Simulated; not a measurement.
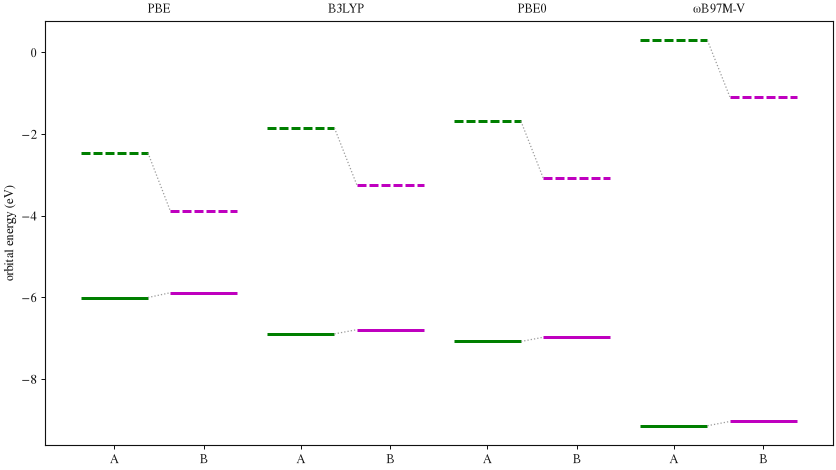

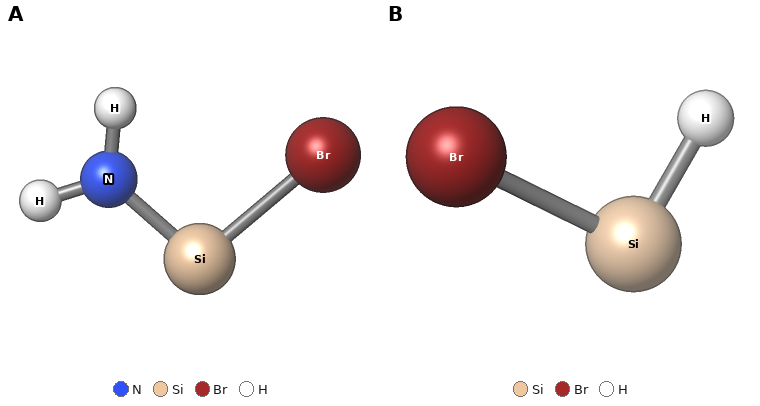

One change: A, SiNH₂Br (SMILES N[Si]Br), becomes B, SiHBr (SMILES [SiH]Br). NH₂ on Si is replaced by H. HOMO (solid) and LUMO (dashed) computed in def2-TZVPP at PBE0-D4/def2-TZVP geometries, both minima by their frequencies, gas phase. Empty levels above zero depend strongly on the basis.

**What does the change do to HOMO and LUMO?**

PBE: the HOMO rises by 0.12 eV, the LUMO falls by 1.42 eV, and the separation goes from 3.54 to 2.00 eV. B3LYP: the HOMO rises by 0.10 eV, the LUMO falls by 1.39 eV, and the separation goes from 5.04 to 3.55 eV. PBE0: the HOMO rises by 0.10 eV, the LUMO falls by 1.40 eV, and the separation goes from 5.39 to 3.89 eV. ωB97M-V: the HOMO rises by 0.10 eV, the LUMO falls by 1.38 eV, and the separation goes from 9.44 to 7.95 eV.

**Do the functionals agree on the effect?**

They agree on the direction for both levels; the HOMO shift lies between 0.10 and 0.12 eV and the LUMO shift between −1.42 and −1.38 eV, while the separations themselves differ by up to 6.0 eV between functionals.
